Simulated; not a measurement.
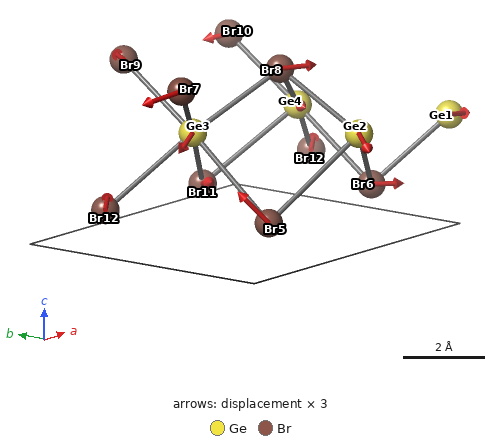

A relaxation of a free-standing layer of GeBr2 (a generated structure, set up in P1) (coarse preliminary run). The starting structure is drawn; red arrows show the displacements (the part carried along by the change of the cell is left out), 3 times their true length.

A ball-and-stick model of the cell of the calculation, outlined in the plane, without the vacuum, seen from a free direction.

Level of theory: DFT PBE, scalar-relativistic, plane waves, PAW. (plane-wave cutoff 420 eV; k-point mesh 2 × 2 × 1; occupations gaussian; smearing width 0.1 eV; no spin polarisation; cell and atoms relaxed; force threshold 0.025 eV/Å; at most 60 steps)

> What did the optimiser do to the structure, and how much energy did it gain?

The largest move relative to the cell and the layer's centre is that of Br7, 0.41 Å at 82° to the normal (−c side). By element the largest moves are Br 0.41 Å, Ge 0.37 Å. In the plane the drawn cell goes a 8.184 → 8.538 Å (+4.3 %), b 6.951 → 7.082 Å (+1.9 %). Some distances before and after: Ge3–Br8 2.721 → 3.240 Å, Ge3–Br7 2.721 → 3.156 Å, Ge2–Br6 2.729 → 3.158 Å, Ge1–Br5 3.027 → 2.650 Å. Bond angles that change, for instance: Br8–Ge2–Br10 106.4° → 91.7°, Ge2–Br8–Ge4 87.0° → 97.6°, Br7–Ge1–Br12 166.6° → 175.4°. The energy falls by 81.5 meV per atom in 10 accepted moves (13 points after the start). Largest force component: 1.4 eV/Å at the start, 0.0039 eV/Å at the end. The line search rejected the trial steps at points 7, 9 of the run. At 1 point the geometry stayed and the basis and grid were re-selected for the new cell (energy shift of 0.2 meV per atom at most each time). Cost: 5.7 min on 1 thread of Intel(R) Xeon(R) 6975P-C (Granite Rapids) (shared host), peak memory 1.7 GiB.
